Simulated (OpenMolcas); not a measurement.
Single-point calculation of HfCl4

HfCl4, SMILES [Cl][Hf]([Cl])([Cl])[Cl], computed with HF/def2-TZVP, RHF (OpenMolcas 26.06).

The geometry comes from this level: GFN2-xTB.

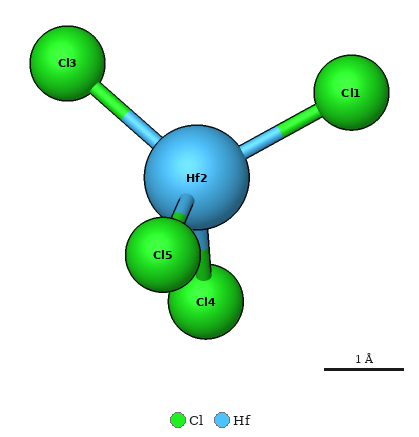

**Figure 1.** The input geometry (ball-and-stick view, seen at a tilt; atoms are numbered from 1 in the order of the input). Sticks mark near contacts.

## Input file
```
* Cl4Hf Hartree-Fock

&GATEWAY
 BasLib=$CurrDir
 Coord
 5
 bohr
 Cl    -0.10803564    -0.40324866     4.22176155
 Hf     0.01139505    -0.00300466     0.00245664
 Cl     2.76221268    -2.78409570    -1.63208086
 Cl    -3.86097503    -0.74545916    -1.56165077
 Cl     1.19542185     3.93580819    -1.03048655
 Basis=def2-TZVP
 Group=NoSym

&SEWARD
 Low

&SCF
 PrOrbitals=1 1
```

Machine: 1 thread of Arm Neoverse V1, 24 GiB of memory available, shared host.

Command:
```bash
export MOLCAS_MEM=1860
pymolcas job.inp > job.log
```

## Output
```
--- Start Module: gateway ---

                                              &GATEWAY

                       available to each process: 1.9 GB of memory, 1 thread

 Basis Set     1 Label: CL.DEF2-TZVP
 Basis set is read from library:.
 basistype.tbl is not found

 Basis Set     2 Label: HF.DEF2-TZVP
 Basis set is read from library:.
 basistype.tbl is not found

 Basis Set     3 Label: CL.DEF2-TZVP
 Basis set is read from library:.
 basistype.tbl is not found

++    Symmetry information:
      ---------------------

                    Character Table for C1

                             E
                    a        1  x, y, xy, Rz, z, xz, Ry, yz, Rx, I
--

++    Basis set information:
      ----------------------

      Basis set label: CL.DEF2-TZVP.........

      Electronic valence basis set:
      ------------------
      Associated Effective Charge  17.000000 au
      Associated Actual Charge     17.000000 au
      Nuclear Model: Point charge

      Shell  nPrim  nBasis  Cartesian Spherical Contaminant
         s      14       5        X
         p       9       5        X
         d       3       2                 X
         f       1       1                 X

      Basis set label: HF.DEF2-TZVP....ECP.....

      Electronic valence basis set:
      ------------------
      Associated Effective Charge  12.000000 au
      Associated Actual Charge     72.000000 au
      Nuclear Model: Point charge

      Shell  nPrim  nBasis  Cartesian Spherical Contaminant
         s       9       6        X
         p       7       4        X
         d       5       3                 X
         f       1       1                 X

      Pseudo Potential specification:
      =======================================

      Number of Core Electrons:  60

      Potential  nTerms
           H       1
         s-H       3
         p-H       3
         d-H       3

      Effective Core Potential specification:
      =======================================

      Basis set label: CL.DEF2-TZVP.........

      Electronic valence basis set:
      ------------------
      Associated Effective Charge  17.000000 au
      Associated Actual Charge     17.000000 au
      Nuclear Model: Point charge

      Shell  nPrim  nBasis  Cartesian Spherical Contaminant
         s      14       5        X
         p       9       5        X
         d       3       2                 X
         f       1       1                 X
--

++    Molecular structure info:
      -------------------------

                    ************************************************
                    **** Cartesian Coordinates / bohr, angstrom ****
                    ************************************************

     Center  Label                x              y              z                     x              y              z
        1      CL1             -0.108036      -0.403249       4.221762             -0.057170      -0.213390       2.234060
        2      HF2              0.011395      -0.003005       0.002457              0.006030      -0.001590       0.001300
        3      CL3              2.762213      -2.784096      -1.632081              1.461700      -1.473280      -0.863660
        4      CL4             -3.860975      -0.745459      -1.561651             -2.043140      -0.394480      -0.826390
        5      CL5              1.195422       3.935808      -1.030487              0.632590       2.082740      -0.545310

                    ***************************************
                    *    InterNuclear Distances / bohr    *
                    ***************************************

               1 CL1           2 HF2           3 CL3           4 CL4           5 CL5
    1 CL1      0.000000
    2 HF2      4.239928        0.000000
    3 CL3      6.940766        4.239478        0.000000
    4 CL4      6.902863        4.241806        6.930196        0.000000
    5 CL5      6.936319        4.240653        6.926316        6.911118        0.000000

                    *******************************************
                    *    InterNuclear Distances / angstrom    *
                    *******************************************

               1 CL1           2 HF2           3 CL3           4 CL4           5 CL5
    1 CL1      0.000000
    2 HF2      2.243673        0.000000
    3 CL3      3.672895        2.243435        0.000000
    4 CL4      3.652838        2.244667        3.667302        0.000000
    5 CL5      3.670542        2.244057        3.665249        3.657206        0.000000
--

            Nuclear Potential Energy            442.84431905 au

--- Stop Module: gateway /rc=_RC_ALL_IS_WELL_ ---

--- Start Module: seward ---

                                              &SEWARD

                       available to each process: 1.9 GB of memory, 1 thread

               SEWARD will generate:
                  Multipole Moment integrals up to order  2
                  Kinetic Energy integrals
                  Nuclear Attraction integrals (point charge)
                  One-Electron Hamiltonian integrals modified with ECP contributions
                  Velocity integrals
                  Pseudo Potential integrals
                  Orbital angular momentum around (  0.0052  -0.0014   0.0011 )
                  Velocity quadrupole around (  0.0052  -0.0014   0.0011 )
                  Cholesky decomposed two-electron repulsion integrals
                   - CD Threshold:   1.00E-04

                   Integrals are discarded if absolute value <: 1.00E-40
                   Integral cutoff threshold is set to       <: 1.00E-40

            Nuclear Potential Energy            442.84431905 au

      Basis set specifications :
      Symmetry species         a
      Basis functions          188

--- Stop Module: seward /rc=_RC_ALL_IS_WELL_ ---
--- Module seward spent 14 seconds ---

--- Start Module: scf ---

                                                &SCF

                       available to each process: 1.9 GB of memory, 1 thread

++    Input section:
      --------------

      Header of the integral files:

      Cartesian coordinates in angstrom:
      -----------------------------------------------------
      No.  Label        X            Y            Z
      -----------------------------------------------------
       1   CL1       -0.05717000  -0.21339000   2.23406000
       2   HF2        0.00603000  -0.00159000   0.00130000
       3   CL3        1.46170000  -1.47328000  -0.86366000
       4   CL4       -2.04314000  -0.39448000  -0.82639000
       5   CL5        0.63259000   2.08274000  -0.54531000
      -----------------------------------------------------
      Nuclear repulsion energy =  442.84431905
--

++    Orbital specifications:
      -----------------------

      Symmetry species               1
                                     a
      Frozen orbitals                0
      Occupied orbitals             40
      Secondary orbitals           148
      Deleted orbitals               0
      Total number of orbitals     188
      Number of basis functions    188
--

      Molecular charge                           0.000

++    Optimization specifications:
      ----------------------------

      SCF Algorithm: LK-Cholesky
      LK screening threshold:                     4.50E-02
      Local-Exchange (LK) algorithm.
       - the density matrix is decomposed
      The actual AO density is used
      Number of density matrices in core                 5
      Maximum number of NDDO SCF iterations            400
      Maximum number of HF SCF iterations              400
      Threshold for SCF energy change             1.00E-09
      Threshold for density matrix                1.00E-04
      Threshold for Fock matrix                   1.50E-04
      Threshold for linear dependence             1.00E-09
      Threshold at which DIIS is turned on        1.50E-01
      Maximum depth in the DIIS procedure                5
      Maximum depth in the BFGS Hessian update          30
      Threshold at which QNR/C2DIIS is turned on  7.50E-02
      Threshold for Norm(delta) (QNR/C2DIIS)      1.00E-03
      All orbitals punched on: SCFORB
--

      Input vectors read from INPORB
      Orbital file label: *Guess orbitals

++ Convergence information
                                   SCF        iterations: Energy and convergence statistics

Iter     Tot. SCF        One-elec.       Two-elec.     Energy      Max Dij or  Max Fij      DNorm      TNorm      AccCon     Time
         Energy          Energy          Energy        Change      Delta Norm                                                in Sec.

 The total and one-electron energies are shifted by a value of      1000. a.u.

   1  -867.369912598 -2483.726517931  1173.512286283   0.00E+00    5.02E-01*   1.67E+01*    1.32E+01   3.97E+02   None         1.
   2  -885.736964985 -2505.091882591  1176.510598556  -1.84E+01*   2.78E-01*   2.70E-01*    1.16E+01   3.98E+02   EDIIS        1.
   3  -885.799028269 -2503.338030663  1174.694683343  -6.21E-02*   3.76E-02*   3.30E-02*    1.16E+01   3.97E+02   EDIIS        1.
   4  -885.858248107 -2504.095375618  1175.392808460  -5.92E-02*   1.64E-02*   1.12E-02*    1.16E+01   3.97E+02   c2DIIS       1.
   5  -885.861912978 -2503.994255128  1175.288023100  -3.66E-03*   6.01E-03*   1.25E-03*    1.16E+01   3.97E+02   QNRc2DIIS    1.
   6  -885.861988914 -2503.981883389  1175.275575425  -7.59E-05*   5.71E-03*   1.22E-03*    1.16E+01   3.97E+02   QNRc2DIIS    1.
   7  -885.862012374 -2503.979755621  1175.273424197  -2.35E-05*   7.09E-04    2.31E-04*    1.16E+01   3.97E+02   QNRc2DIIS    1.
   8  -885.862013560 -2503.987848058  1175.281515448  -1.19E-06*   2.78E-04    3.45E-05     1.16E+01   3.97E+02   QNRc2DIIS    1.
   9  -885.862013661 -2503.985218606  1175.278885895  -1.01E-07*   3.73E-05    7.62E-06     1.16E+01   3.97E+02   QNRc2DIIS    1.
  10  -885.862013664 -2503.986567548  1175.280234834  -2.86E-09*   6.97E-06    1.31E-06     1.16E+01   3.97E+02   QNRc2DIIS    1.
  11  -885.862013664 -2503.986481177  1175.280148463  -1.13E-10    2.34E-06    4.48E-07     1.16E+01   3.97E+02   QNRc2DIIS    1.

       Convergence after  11 Iterations
--

 *****************************************************************************************************************************
 *                                             SCF/KS-DFT Program, Final results                                             *
 *                                                       Final Results                                                       *
 *****************************************************************************************************************************

::    Total SCF energy                              -1885.8620136637
      One-electron energy                           -3503.9864811773
      Two-electron energy                            1175.2801484631
      Nuclear repulsion energy                        442.8443190504
      Kinetic energy (interpolated)                  1855.3159611728
      Virial theorem                                    1.0164640703
      Total spin, S(S+1)                                0.0000000000
      Total spin, S                                     0.0000000000
      Max non-diagonal density matrix element           0.0000021876
      Max non-diagonal Fock matrix element              0.0000002162

      All orbitals with orbital energies smaller than  E(LUMO)+0.5 are printed

++    Molecular orbitals:
      -------------------

      Title: SCF orbitals

      Molecular orbitals for symmetry species 1: a

          Orbital            1         2         3         4         5         6         7         8         9        10
          Energy         -104.8425 -104.8423 -104.8422 -104.8419  -10.5745  -10.5743  -10.5742  -10.5739   -8.0409   -8.0407
          Occ. No.          2.0000    2.0000    2.0000    2.0000    2.0000    2.0000    2.0000    2.0000    2.0000    2.0000

          Orbital           11        12        13        14        15        16        17        18        19        20
          Energy           -8.0406   -8.0403   -8.0401   -8.0401   -8.0399   -8.0399   -8.0398   -8.0398   -8.0395   -8.0395
          Occ. No.          2.0000    2.0000    2.0000    2.0000    2.0000    2.0000    2.0000    2.0000    2.0000    2.0000

          Orbital           21        22        23        24        25        26        27        28        29        30
          Energy           -2.9848   -1.6672   -1.6671   -1.6670   -1.1135   -1.0911   -1.0910   -1.0908   -0.5646   -0.5414
          Occ. No.          2.0000    2.0000    2.0000    2.0000    2.0000    2.0000    2.0000    2.0000    2.0000    2.0000

          Orbital           31        32        33        34        35        36        37        38        39        40
          Energy           -0.5412   -0.5410   -0.5284   -0.5281   -0.5060   -0.5059   -0.5058   -0.4774   -0.4771   -0.4769
          Occ. No.          2.0000    2.0000    2.0000    2.0000    2.0000    2.0000    2.0000    2.0000    2.0000    2.0000

          Orbital           41        42        43        44        45        46        47        48        49        50
          Energy            0.0742    0.0792    0.0795    0.0898    0.0902    0.0906    0.2144    0.2146    0.2149    0.2554
          Occ. No.          0.0000    0.0000    0.0000    0.0000    0.0000    0.0000    0.0000    0.0000    0.0000    0.0000

          Orbital           51        52        53        54        55        56        57        58        59        60
          Energy            0.2559    0.2564    0.2849    0.3013    0.3021    0.4151    0.4584    0.4586    0.4588    0.4892
          Occ. No.          0.0000    0.0000    0.0000    0.0000    0.0000    0.0000    0.0000    0.0000    0.0000    0.0000

          Orbital           61        62        63        64        65        66        67
          Energy            0.4894    0.4897    0.4966    0.4976    0.4982    0.5516    0.5518
          Occ. No.          0.0000    0.0000    0.0000    0.0000    0.0000    0.0000    0.0000

--

++    Molecular charges:
      ------------------

      Mulliken charges per centre and basis function type
      ---------------------------------------------------

                CL1     HF2     CL3     CL4     CL5
      1s       5.9413  2.3288  5.9413  5.9413  5.9413
      2px      3.8617  2.1070  3.7895  3.7180  3.8487
      2pz      3.6915  2.1071  3.8360  3.8389  3.8515
      2py      3.8602  2.1072  3.7880  3.8569  3.7134
      3d2+     0.0002  0.3397  0.0074  0.0075  0.0082
      3d1+     0.0086  0.2985  0.0051  0.0085  0.0014
      3d0      0.0114  0.3770  0.0042  0.0040  0.0034
      3d1-     0.0087  0.2820  0.0052  0.0016  0.0081
      3d2-     0.0002  0.3272  0.0074  0.0075  0.0082
      4f3+     0.0000  0.0273  0.0004  0.0004  0.0005
      4f2+     0.0000  0.0212  0.0002  0.0004  0.0003
      4f1+     0.0005  0.0304  0.0002  0.0004  0.0000
      4f0      0.0008  0.0264  0.0002  0.0002  0.0002
      4f1-     0.0005  0.0279  0.0002  0.0000  0.0003
      4f2-     0.0000  0.0196  0.0004  0.0002  0.0002
      4f3-     0.0000  0.0288  0.0004  0.0004  0.0004
      Total   17.3859 10.4561 17.3859 17.3861 17.3860

      N-E     -0.3859  1.5439 -0.3859 -0.3861 -0.3860

      Total electronic charge=   80.000000

      Total            charge=   -0.000000
--

++    Molecular properties:
      ---------------------

      Charge (e):
                      =   -0.0000
      Dipole Moment (debye):
      Origin of the operator (angstrom)=    0.0027   -0.0007    0.0006
                   X=  4.6253E-02               Y= -1.2694E-02               Z=  1.0738E-02           Total=  4.9151E-02
      Quadrupole Moment (debye*angstrom):
      Origin of the operator (angstrom)=    0.0027   -0.0007    0.0006
                  XX= -7.6711E+01              XY=  1.2366E-02              XZ=  3.8232E-02              YY= -7.6702E+01
                  YZ=  1.3343E-02              ZZ= -7.6707E+01
      In traceless form (debye*angstrom)
                  XX= -6.2045E-03              XY=  1.8549E-02              XZ=  5.7348E-02              YY=  6.5232E-03
                  YZ=  2.0014E-02              ZZ= -3.1866E-04
--

--- Stop Module: scf /rc=_RC_ALL_IS_WELL_ ---
--- Module scf spent 12 seconds ---

.##################.
.# Happy landing! #.
.##################.

    Timing: Wall=26.86 User=26.04 System=0.82
```

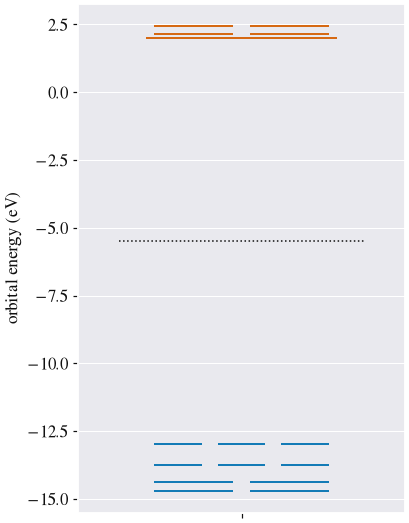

**Figure 2.** Orbital energies near the frontier; the dotted line parts filled from empty levels, and levels within 0.02 eV of each other stand side by side. Highest filled −12.98 eV, lowest empty 2.02 eV, 15.00 eV apart.

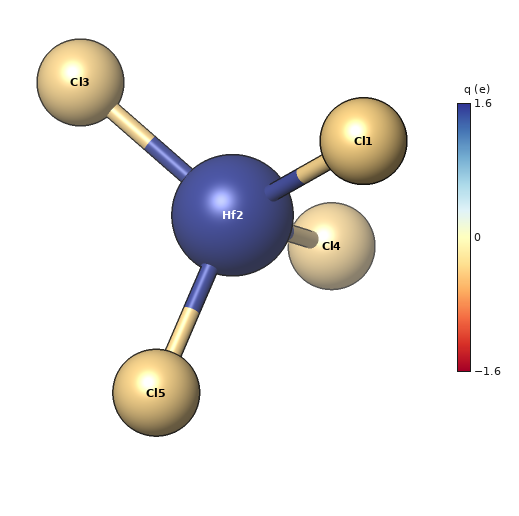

**Figure 3.** Mulliken charges, as the colour of each atom (ball-and-stick view, seen on its broad side; atoms are numbered from 1 in the order of the input). By element: Cl −0.39 and Hf +1.54 e.

## Key numbers

```json
{"quantity": "outcome", "value": "converged"}
{"quantity": "total energy", "value": "−1885.862014 hartree"}
{"quantity": "basis functions", "value": "188"}
{"quantity": "HOMO", "value": "−12.98 eV"}
{"quantity": "LUMO", "value": "2.02 eV"}
{"quantity": "dipole moment", "value": "0.05 debye"}
{"quantity": "wall time", "value": "27 s"}
{"quantity": "peak memory", "value": "0.14 GiB"}
```
